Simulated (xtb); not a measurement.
**C3H6OSi (SMILES C=C([SiH3])C=O) at GFN2-xTB**

What is the electronic atomisation energy of C3H6OSi at GFN2-xTB? 

Program for the calculation: xtb 6.7.1.

5 further runs of the same task are left out: 5 set aside as unsound or not needed.

## 1. The system as given

C3H6OSi: 11 atoms, total charge 0, spin state singlet. As SMILES, `C=C([SiH3])C=O`. The shape is that of a GFN2-xTB optimisation. This is one conformer, not always the lowest.

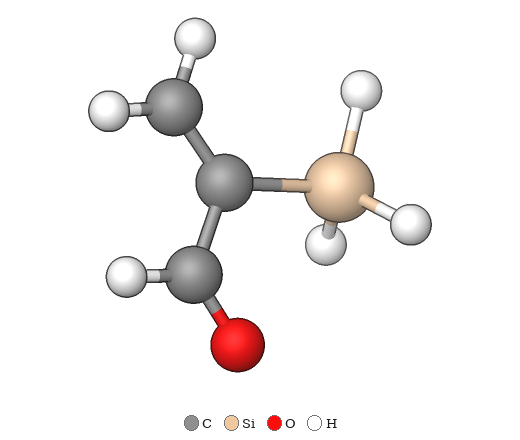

Viewed from a chosen angle; carbon grey, silicon light orange, oxygen red, hydrogen white.

## 2. Energy and gradient at GFN2-xTB

Input file mol.xyz:

```xyz
11
C3H6OSi
C      0.809610     1.310260    -0.498160
C      0.012310     0.285790    -0.200900
Si     0.372780    -1.128130     1.011980
C     -1.299190     0.165650    -0.829880
O     -2.062260    -0.735590    -0.582180
H      0.519290     2.076440    -1.204540
H      1.780820     1.424000    -0.046390
H      0.356310    -2.385080     0.272390
H     -0.631240    -1.098210     2.071380
H      1.706770    -0.872940     1.565350
H     -1.565200     0.957820    -1.559050
```

The run is started by

```bash
xtb mol.xyz --gfn2 --grad --json > run.log 2> xtb.err
```

Log:

```text
* xtb version 6.7.1
[...]
          :  # basis functions                  32          :
[...]
          :  # electrons                        28          :
[...]
          :  Hamiltonian                  GFN2-xTB          :
[...]
          :  net charge                          0          :
          :  unpaired electrons                  0          :
[...]
   *** convergence criteria satisfied after 12 iterations ***
[...]
         ::                     SUMMARY                     ::
         :::::::::::::::::::::::::::::::::::::::::::::::::::::
         :: total energy             -15.216139153917 Eh    ::
         :: gradient norm              0.000904759253 Eh/a0 ::
         :: HOMO-LUMO gap              2.666706993082 eV    ::
         ::.................................................::
         :: SCC energy               -15.414947288312 Eh    ::
         :: -> isotropic ES            0.032933538689 Eh    ::
         :: -> anisotropic ES          0.003963152040 Eh    ::
         :: -> anisotropic XC          0.006878660689 Eh    ::
         :: -> dispersion             -0.006899766624 Eh    ::
         :: repulsion energy           0.198808134394 Eh    ::
         :: add. restraining           0.000000000000 Eh    ::
         :: total charge               0.000000000000 e     ::
         :::::::::::::::::::::::::::::::::::::::::::::::::::::
[...]
        14        2.0000           -0.3950363             -10.7495 (HOMO)
        15                         -0.2970366              -8.0828 (LUMO)
[...]
     #   Z          covCN         q      C6AA      α(0)
     1   6 C        2.854    -0.064    29.574     8.913
     2   6 C        2.836    -0.119    31.008     9.125
     3  14 Si       3.670     0.456    98.459    19.015
     4   6 C        2.797     0.205    23.648     7.966
     5   8 O        0.857    -0.338    20.483     6.068
     6   1 H        0.925     0.046     2.369     2.407
     7   1 H        0.926     0.051     2.310     2.377
     8   1 H        0.920    -0.074     4.729     3.401
     9   1 H        0.919    -0.074     4.724     3.399
    10   1 H        0.917    -0.099     5.526     3.677
    11   1 H        0.922     0.009     2.901     2.664
[...]
          | TOTAL ENERGY              -15.216139153917 Eh   |
          | GRADIENT NORM               0.000904759253 Eh/α |
          | HOMO-LUMO GAP               2.666706993082 eV   |
           -------------------------------------------------
[...]
```

Standard error:

```text
normal termination of xtb
```

Wall time 0.033 s (1 thread of Intel Xeon 6975P-C (Granite Rapids), shared host).

## 3. The C atom: a single-point energy at GFN2-xTB

Input file in.coord:

```
$coord angs
     0.0000000     0.0000000     0.0000000  C
$end
```

Run the same way, it converges to -1.79330 Eh (log not shown).

## 4. The H atom: the energy at GFN2-xTB

Input file xtb.inp:

```
$chrg 0
$spin 1
$end
```

Input file struc.tmol:

```
$coord
      0.000000000000      0.000000000000      0.000000000000  h
$end
```

Run the same way, it converges to -0.39348 Eh (log not shown).

## 5. The O atom: a single-point energy at GFN2-xTB

Input file input.inp:

```
$chrg 0
$spin 2
$end
```

Input file input.xyz:

```xyz
1
start
O      0.00000     0.00000     0.00000
```

Run the same way, it converges to -3.76761 Eh (log not shown).

## 6. The Si atom: a single-point energy at GFN2-xTB

Input file geom.xyz:

```xyz
1
Si
Si     0.00000     0.00000     0.00000
```

Run the same way, it converges to -1.56961 Eh (log not shown).

## 7. What came out

Level: GFN2-xTB.

```
                                quantity          value
                  molecule: total energy   -15.21614 Eh
                 molecule: dipole moment         2.87 D
                   molecule: HOMO energy      -10.75 eV
                   molecule: LUMO energy       -8.08 eV
                 molecule: HOMO–LUMO gap        2.67 eV
             molecule: dispersion energy  -18.12 kJ/mol
      molecule: largest force on an atom     0.031 eV/Å
molecule: mean polarisability (D4 model)     69.0 bohr³
                    C atom: total energy    -1.79330 Eh
                   C atom: dipole moment         0.00 D
     C atom: HOMO energy (partly filled)      -12.88 eV
                     C atom: LUMO energy      -12.88 eV
  C atom: mean polarisability (D4 model)     12.3 bohr³
                    H atom: total energy    -0.39348 Eh
                   H atom: dipole moment         0.00 D
     H atom: HOMO energy (partly filled)      -10.71 eV
  H atom: mean polarisability (D4 model)      5.0 bohr³
                    O atom: total energy    -3.76761 Eh
                   O atom: dipole moment         0.00 D
     O atom: HOMO energy (partly filled)      -15.50 eV
  O atom: mean polarisability (D4 model)      5.2 bohr³
                   Si atom: total energy    -1.56961 Eh
                  Si atom: dipole moment         0.00 D
    Si atom: HOMO energy (partly filled)       -4.84 eV
                    Si atom: LUMO energy       -4.84 eV
 Si atom: mean polarisability (D4 model)     38.9 bohr³
           electronic atomisation energy      58.182 eV
```

The method runs without spin polarisation, so open shells lack the exchange term that lowers high spin: such energies come out too high. Taking the molecule apart into free atoms costs 58.18 eV (1342 kcal/mol), before zero-point energy and without spin-orbit coupling. Tight-binding and semi-empirical models aren't fitted to free atoms, so this value can be far from the true one.
